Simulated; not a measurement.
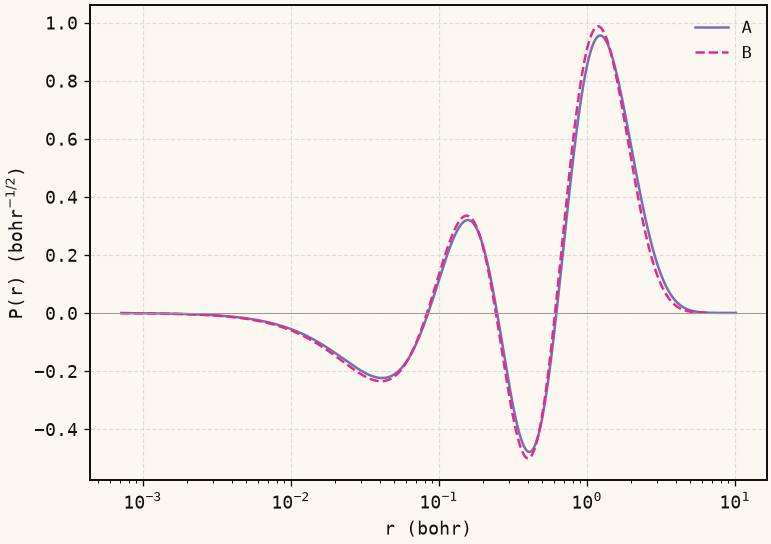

Two nuclei with the same 68 electrons, [Xe] 4f14, were computed: Lu³⁺; Yb²⁺. All numbers are computed, not measured: scalar-relativistic Kohn-Sham, LDA (Slater exchange, VWN5 correlation), spin-polarised, spherical densities, finite nucleus (the in-house radial solver).

The plot shows P(r) = r R(r) of the 5p down orbital in both runs (large components where relativistic).

> Assign A and B.

A is Yb²⁺ (⟨r⟩ = 1.44 bohr, eigenvalue −42.4 eV); B is Lu³⁺ (⟨r⟩ = 1.37 bohr, eigenvalue −58.3 eV). The larger nuclear charge pulls the orbital in.

Cost: of two timed runs behind this, the shorter needed 20 s of wall time and the longer 26 s, on one thread (processor not recorded).
